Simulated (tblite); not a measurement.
C6H4ClFS2Si: geometry relaxation

- system: C6H4ClFS2Si, SMILES Fc1sc2cc([SiH3])sc2c1Cl
- method: GFN2-xTB geometry optimisation, gas phase (tblite 0.8.0)

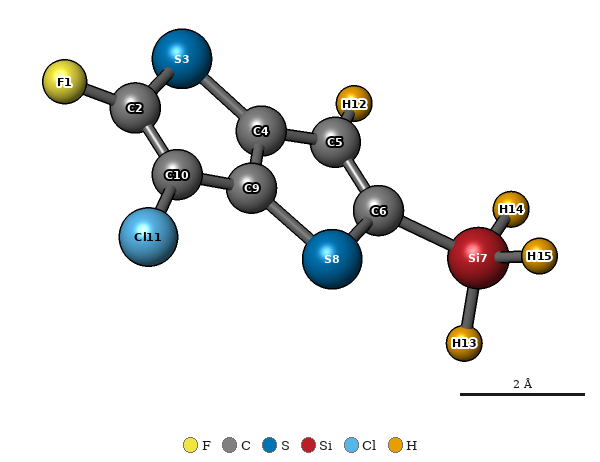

Figure 1. The input geometry (ball-and-stick view, seen at a tilt; atoms are numbered from 1 in the order of the input).

## Input
```
{"job": {"xc": "GFN2-xTB", "basis": "xTB", "kind": "relax"}, "charge": 0, "multiplicity": 1}
F     -4.557000     0.183300    -0.046800
C     -3.226200     0.199500    -0.000600
S     -2.358900     1.195700     1.080200
C     -0.862600     0.565100     0.456300
C      0.516100     0.789100     0.760800
C      1.330800     0.000500    -0.037700
Si     3.206900    -0.152900    -0.137200
S      0.460500    -1.008800    -1.110000
C     -1.054300    -0.385300    -0.512100
C     -2.447800    -0.602300    -0.782900
Cl    -2.986600    -1.715600    -1.957800
H      0.871800     1.493000     1.496500
H      3.670500     0.206800    -1.485400
H      3.818300     0.775400     0.848400
H      3.614400    -1.535700     0.199000
```

The first line tells a small driver script what to run in tblite; the rest is the geometry in Å.

Machine: 1 CPU thread, shared host.

Run as:
```bash
OMP_NUM_THREADS=1 python <driver script> task.json out
```

## What the program printed
```
step      E/eV     max force
  0    -880.79507    1.422
  1    -880.87368    0.607
  2    -880.89428    0.299
  3    -880.90157    0.193
  4    -880.90572    0.166
  5    -880.90892    0.126
  6    -880.91062    0.115
  7    -880.91242    0.110
  8    -880.91411    0.118
  9    -880.91559    0.116
 10    -880.91664    0.076
 11    -880.91739    0.075
 12    -880.91795    0.072
 13    -880.91841    0.052
 14    -880.91884    0.072
 15    -880.91931    0.085
 16    -880.91981    0.068
 17    -880.92027    0.055
 18    -880.92064    0.047
 19    -880.92099    0.052
 20    -880.92140    0.061
 21    -880.92187    0.055
 22    -880.92233    0.055
 23    -880.92272    0.044
 24    -880.92304    0.050
 25    -880.92333    0.050
 26    -880.92362    0.048
 27    -880.92388    0.038
 28    -880.92388    0.038
 29    -880.92399    0.030
 30    -880.92412    0.016
 31    -880.92415    0.016
 32    -880.92421    0.016
 33    -880.92423    0.012
 34    -880.92425    0.012
 35    -880.92427    0.011
 36    -880.92428    0.008
 37    -880.92429    0.008
 38    -880.92429    0.008
 39    -880.92430    0.008
 40    -880.92431    0.007
 41    -880.92431    0.005
 42    -880.92431    0.004
```

## Trajectory as extended XYZ (Å, eV, eV/Å), 12 frames, from step=0 to step=42
```
15
Properties=species:S:1:pos:R:3:forces:R:3 step=0 energy=-880.79507
F    -4.5570    0.1833   -0.0468   -0.0840   0.2190   0.1930
C    -3.2262    0.1995   -0.0006   -0.2060  -0.8410  -0.7640
S    -2.3589    1.1957    1.0802    0.4180   0.5230   0.4890
C    -0.8626    0.5651    0.4563    1.0710   0.5140   0.7810
C     0.5161    0.7891    0.7608   -0.0950  -0.5160  -0.7010
C     1.3308    0.0005   -0.0377    0.0350   0.9090   0.9870
Si    3.2069   -0.1529   -0.1372    0.4650   0.1820   0.4190
S     0.4605   -1.0088   -1.1100   -1.1010  -0.1690  -0.2090
C    -1.0543   -0.3853   -0.5121   -0.6080  -0.4840  -0.6040
C    -2.4478   -0.6023   -0.7829    0.9100  -0.0210  -0.0540
Cl   -2.9866   -1.7156   -1.9578   -0.2070  -0.1110  -0.1150
H     0.8718    1.4930    1.4965   -0.0240  -0.1660  -0.1620
H     3.6705    0.2068   -1.4854   -0.1390  -0.0740   0.0920
H     3.8183    0.7754    0.8484   -0.2630  -0.2120  -0.2360
H     3.6144   -1.5357    0.1990   -0.1720   0.2470  -0.1160
15
Properties=species:S:1:pos:R:3:forces:R:3 step=3 energy=-880.90157
F    -4.5582    0.1923   -0.0391    0.1560   0.0840   0.0760
C    -3.2251    0.1776   -0.0175    0.0860  -0.0240   0.0440
S    -2.3438    1.2059    1.0878   -0.0020  -0.0750  -0.1140
C    -0.8454    0.5689    0.4706    0.0350   0.0510   0.1280
C     0.5180    0.7863    0.7512    0.0670  -0.0290  -0.0640
C     1.3401    0.0146   -0.0208   -0.0100  -0.1270  -0.1210
Si    3.2206   -0.1461   -0.1235   -0.0280   0.0250  -0.0010
S     0.4240   -1.0094   -1.1118    0.0370   0.0460   0.0490
C    -1.0590   -0.3834   -0.5143   -0.1050   0.0380   0.0100
C    -2.4280   -0.6095   -0.7928   -0.0030  -0.0200  -0.0590
Cl   -2.9955   -1.7214   -1.9637   -0.0700  -0.0860  -0.0880
H     0.8701    1.4838    1.4873    0.0480   0.0120   0.0100
H     3.6628    0.2030   -1.4795   -0.0980  -0.0400   0.0690
H     3.8089    0.7706    0.8429   -0.0270   0.0940   0.0960
H     3.6060   -1.5253    0.1940   -0.0860   0.0490  -0.0350
15
Properties=species:S:1:pos:R:3:forces:R:3 step=7 energy=-880.91242
F    -4.5417    0.2068   -0.0256   -0.0540   0.0230   0.0260
C    -3.2129    0.1697   -0.0161   -0.0100   0.0170   0.0000
S    -2.3410    1.2036    1.0805    0.0750   0.0210   0.0360
C    -0.8390    0.5677    0.4788   -0.0290  -0.0520  -0.0930
C     0.5276    0.7838    0.7456   -0.0510   0.0000   0.0340
C     1.3397    0.0052   -0.0297    0.0090   0.0370   0.0260
Si    3.2174   -0.1379   -0.1158    0.0050   0.0310   0.0510
S     0.4197   -1.0091   -1.1118    0.0030  -0.0590  -0.0640
C    -1.0618   -0.3795   -0.5132    0.0710  -0.0520  -0.0330
C    -2.4270   -0.6148   -0.8037    0.0290  -0.0060   0.0080
Cl   -3.0051   -1.7316   -1.9742    0.0200   0.0370   0.0340
H     0.8801    1.4813    1.4839    0.0610  -0.0330  -0.0420
H     3.6475    0.1981   -1.4729   -0.0310   0.0150  -0.0180
H     3.8004    0.7837    0.8561   -0.0650   0.0250   0.0230
H     3.5917   -1.5194    0.1890   -0.0350  -0.0040   0.0100
15
Properties=species:S:1:pos:R:3:forces:R:3 step=11 energy=-880.91739
F    -4.5373    0.2196   -0.0126    0.0170  -0.0180  -0.0120
C    -3.2071    0.1706   -0.0138   -0.0100   0.0300   0.0060
S    -2.3276    1.2029    1.0799    0.0050  -0.0200  -0.0080
C    -0.8365    0.5601    0.4690    0.0380   0.0090   0.0140
C     0.5266    0.7780    0.7437    0.0430  -0.0300  -0.0530
C     1.3383    0.0030   -0.0336    0.0240  -0.0390  -0.0270
Si    3.2145   -0.1284   -0.1052    0.0070  -0.0160  -0.0270
S     0.4256   -1.0178   -1.1213    0.0140   0.0260   0.0270
C    -1.0560   -0.3893   -0.5213   -0.0310   0.0100   0.0040
C    -2.4245   -0.6162   -0.8049   -0.0210   0.0050   0.0250
Cl   -3.0069   -1.7303   -1.9740   -0.0060   0.0170   0.0140
H     0.8975    1.4740    1.4745   -0.0330  -0.0240  -0.0200
H     3.6314    0.1990   -1.4703    0.0010   0.0300   0.0250
H     3.7815    0.7990    0.8713   -0.0500   0.0000   0.0000
H     3.5760   -1.5162    0.1894    0.0010   0.0180   0.0330
15
Properties=species:S:1:pos:R:3:forces:R:3 step=15 energy=-880.91931
F    -4.5353    0.2212   -0.0098   -0.0020   0.0060   0.0040
C    -3.2055    0.1761   -0.0124    0.0080  -0.0100   0.0070
S    -2.3196    1.2014    1.0811    0.0080   0.0240   0.0200
C    -0.8304    0.5574    0.4657   -0.0230  -0.0040  -0.0040
C     0.5333    0.7719    0.7347   -0.0180   0.0160   0.0210
C     1.3429   -0.0051   -0.0404   -0.0260  -0.0020  -0.0110
Si    3.2159   -0.1276   -0.1048    0.0090  -0.0050   0.0040
S     0.4269   -1.0203   -1.1241   -0.0510  -0.0490  -0.0470
C    -1.0561   -0.3913   -0.5232    0.0240   0.0010   0.0060
C    -2.4261   -0.6157   -0.8007    0.0220  -0.0040  -0.0230
Cl   -3.0097   -1.7262   -1.9709   -0.0260  -0.0050  -0.0040
H     0.8988    1.4664    1.4670    0.0210   0.0140   0.0140
H     3.6271    0.2074   -1.4665    0.0400   0.0280  -0.0220
H     3.7619    0.8050    0.8771   -0.0220   0.0080   0.0070
H     3.5716   -1.5127    0.1980    0.0370  -0.0180   0.0280
15
Properties=species:S:1:pos:R:3:forces:R:3 step=19 energy=-880.92099
F    -4.5317    0.2241   -0.0064    0.0100   0.0170   0.0140
C    -3.2015    0.1791   -0.0093   -0.0120  -0.0070   0.0100
S    -2.3121    1.2033    1.0844   -0.0100  -0.0160  -0.0260
C    -0.8272    0.5550    0.4634    0.0030  -0.0040  -0.0030
C     0.5376    0.7669    0.7281   -0.0040  -0.0220  -0.0050
C     1.3414   -0.0145   -0.0507   -0.0010   0.0090   0.0020
Si    3.2171   -0.1289   -0.1057   -0.0250   0.0010  -0.0060
S     0.4192   -1.0303   -1.1335    0.0200   0.0320   0.0360
C    -1.0555   -0.3936   -0.5249   -0.0300  -0.0060  -0.0100
C    -2.4257   -0.6143   -0.8001   -0.0240   0.0030  -0.0080
Cl   -3.0189   -1.7229   -1.9683   -0.0130   0.0050   0.0060
H     0.9046    1.4612    1.4616    0.0250  -0.0210  -0.0270
H     3.6335    0.2221   -1.4651    0.0330  -0.0120   0.0370
H     3.7372    0.8123    0.8842   -0.0090  -0.0100  -0.0100
H     3.5775   -1.5117    0.2131    0.0350   0.0320  -0.0090
15
Properties=species:S:1:pos:R:3:forces:R:3 step=22 energy=-880.92233
F    -4.5290    0.2305   -0.0004   -0.0340   0.0110   0.0130
C    -3.1999    0.1789   -0.0052   -0.0280   0.0130  -0.0070
S    -2.3067    1.2027    1.0828   -0.0410   0.0240   0.0270
C    -0.8266    0.5518    0.4603    0.0170  -0.0040   0.0080
C     0.5379    0.7602    0.7241    0.0350  -0.0050  -0.0240
C     1.3390   -0.0197   -0.0584    0.0260  -0.0230  -0.0030
Si    3.2146   -0.1298   -0.1070   -0.0050   0.0190   0.0190
S     0.4139   -1.0346   -1.1366    0.0360  -0.0100  -0.0180
C    -1.0588   -0.3963   -0.5276    0.0000   0.0000  -0.0130
C    -2.4291   -0.6126   -0.8021   -0.0230  -0.0080   0.0190
Cl   -3.0302   -1.7196   -1.9655   -0.0190  -0.0170  -0.0220
H     0.9158    1.4534    1.4523   -0.0070  -0.0020   0.0000
H     3.6478    0.2321   -1.4574    0.0200  -0.0250   0.0200
H     3.7153    0.8161    0.8876    0.0060   0.0060   0.0060
H     3.5916   -1.5050    0.2239    0.0180   0.0220  -0.0250
15
Properties=species:S:1:pos:R:3:forces:R:3 step=26 energy=-880.92362
F    -4.5330    0.2390    0.0085    0.0040  -0.0040   0.0000
C    -3.2035    0.1818   -0.0026    0.0050   0.0060  -0.0060
S    -2.3047    1.2041    1.0842    0.0320  -0.0270  -0.0210
C    -0.8246    0.5477    0.4576   -0.0110   0.0000  -0.0150
C     0.5424    0.7531    0.7157   -0.0210   0.0010   0.0010
C     1.3401   -0.0297   -0.0669   -0.0120  -0.0030  -0.0020
Si    3.2147   -0.1269   -0.1040    0.0290   0.0070   0.0080
S     0.4117   -1.0411   -1.1439   -0.0440   0.0030  -0.0030
C    -1.0619   -0.3988   -0.5319   -0.0140  -0.0050   0.0080
C    -2.4359   -0.6130   -0.8005   -0.0020   0.0010   0.0050
Cl   -3.0447   -1.7182   -1.9655    0.0050   0.0200   0.0210
H     0.9256    1.4448    1.4428   -0.0170  -0.0030   0.0000
H     3.6657    0.2366   -1.4464    0.0130  -0.0130  -0.0130
H     3.6946    0.8231    0.8943    0.0200   0.0300   0.0310
H     3.6090   -1.4946    0.2294    0.0130  -0.0150  -0.0130
15
Properties=species:S:1:pos:R:3:forces:R:3 step=30 energy=-880.92412
F    -4.5335    0.2403    0.0101   -0.0030   0.0000   0.0010
C    -3.2042    0.1831   -0.0025   -0.0010   0.0040   0.0030
S    -2.3028    1.2028    1.0834    0.0000   0.0110   0.0120
C    -0.8249    0.5469    0.4557    0.0000   0.0010  -0.0010
C     0.5420    0.7516    0.7139   -0.0020  -0.0070  -0.0080
C     1.3398   -0.0318   -0.0687    0.0010   0.0010  -0.0020
Si    3.2167   -0.1254   -0.1024    0.0070   0.0070   0.0100
S     0.4082   -1.0420   -1.1455    0.0000  -0.0090  -0.0100
C    -1.0640   -0.3999   -0.5323    0.0020  -0.0060  -0.0030
C    -2.4378   -0.6129   -0.7998    0.0020   0.0010  -0.0010
Cl   -3.0472   -1.7165   -1.9639   -0.0080  -0.0030  -0.0020
H     0.9253    1.4430    1.4410   -0.0160   0.0010   0.0030
H     3.6709    0.2359   -1.4452    0.0050  -0.0080   0.0020
H     3.6931    0.8269    0.8981    0.0070   0.0050   0.0050
H     3.6142   -1.4937    0.2288    0.0060   0.0020  -0.0090
15
Properties=species:S:1:pos:R:3:forces:R:3 step=34 energy=-880.92425
F    -4.5333    0.2403    0.0105   -0.0010   0.0050   0.0040
C    -3.2039    0.1840   -0.0020   -0.0030  -0.0020  -0.0020
S    -2.3023    1.2036    1.0844    0.0020  -0.0070  -0.0090
C    -0.8253    0.5466    0.4548    0.0020  -0.0060   0.0000
C     0.5415    0.7506    0.7128    0.0010   0.0020  -0.0010
C     1.3401   -0.0321   -0.0697    0.0010   0.0000   0.0020
Si    3.2179   -0.1241   -0.1007   -0.0040   0.0000  -0.0020
S     0.4079   -1.0430   -1.1465    0.0040   0.0050   0.0040
C    -1.0643   -0.4009   -0.5326   -0.0010   0.0010  -0.0050
C    -2.4383   -0.6125   -0.7998   -0.0030  -0.0020   0.0010
Cl   -3.0488   -1.7164   -1.9636   -0.0060   0.0030   0.0040
H     0.9214    1.4427    1.4411    0.0000  -0.0010   0.0000
H     3.6723    0.2338   -1.4446    0.0040  -0.0020   0.0060
H     3.6950    0.8286    0.8997    0.0000  -0.0030  -0.0020
H     3.6159   -1.4933    0.2267    0.0040   0.0060  -0.0010
15
Properties=species:S:1:pos:R:3:forces:R:3 step=38 energy=-880.92429
F    -4.5337    0.2413    0.0114    0.0010   0.0010   0.0010
C    -3.2043    0.1840   -0.0020    0.0020  -0.0010   0.0000
S    -2.3018    1.2031    1.0836   -0.0010   0.0030   0.0030
C    -0.8252    0.5455    0.4543   -0.0030   0.0030  -0.0020
C     0.5413    0.7506    0.7125   -0.0020  -0.0010   0.0030
C     1.3403   -0.0321   -0.0695   -0.0020   0.0010   0.0010
Si    3.2178   -0.1236   -0.1002    0.0030  -0.0010  -0.0010
S     0.4086   -1.0429   -1.1465   -0.0010  -0.0020  -0.0030
C    -1.0645   -0.4011   -0.5336    0.0000  -0.0030   0.0010
C    -2.4389   -0.6128   -0.7998    0.0000  -0.0010  -0.0030
Cl   -3.0510   -1.7159   -1.9630   -0.0070  -0.0030  -0.0020
H     0.9200    1.4426    1.4413    0.0030   0.0020   0.0010
H     3.6738    0.2328   -1.4435    0.0040   0.0040  -0.0030
H     3.6957    0.8287    0.8999   -0.0010   0.0010   0.0010
H     3.6174   -1.4922    0.2259    0.0030  -0.0030   0.0040
15
Properties=species:S:1:pos:R:3:forces:R:3 step=42 energy=-880.92431
F    -4.5336    0.2418    0.0120    0.0000  -0.0010  -0.0010
C    -3.2042    0.1838   -0.0020    0.0000   0.0010   0.0000
S    -2.3018    1.2031    1.0834    0.0000   0.0000   0.0000
C    -0.8255    0.5454    0.4538    0.0010   0.0000   0.0010
C     0.5410    0.7504    0.7127    0.0020  -0.0010  -0.0030
C     1.3403   -0.0320   -0.0693    0.0020  -0.0020  -0.0020
Si    3.2182   -0.1236   -0.1003    0.0000   0.0000  -0.0010
S     0.4087   -1.0429   -1.1469   -0.0010   0.0010   0.0010
C    -1.0647   -0.4016   -0.5340   -0.0010   0.0010   0.0010
C    -2.4393   -0.6131   -0.8002   -0.0010   0.0010   0.0010
Cl   -3.0532   -1.7161   -1.9629   -0.0010   0.0010   0.0020
H     0.9198    1.4427    1.4414   -0.0010  -0.0030  -0.0020
H     3.6753    0.2332   -1.4433    0.0000   0.0020   0.0020
H     3.6958    0.8289    0.9000   -0.0020   0.0000   0.0000
H     3.6188   -1.4921    0.2263    0.0000   0.0010   0.0020
```

## Key numbers

- outcome: converged
- total energy: −880.9243 eV
- wall time: 1.1 s
- peak memory: 1.2 GiB

Hardware used: one thread of AMD EPYC 7R43. The machine was shared with other jobs.
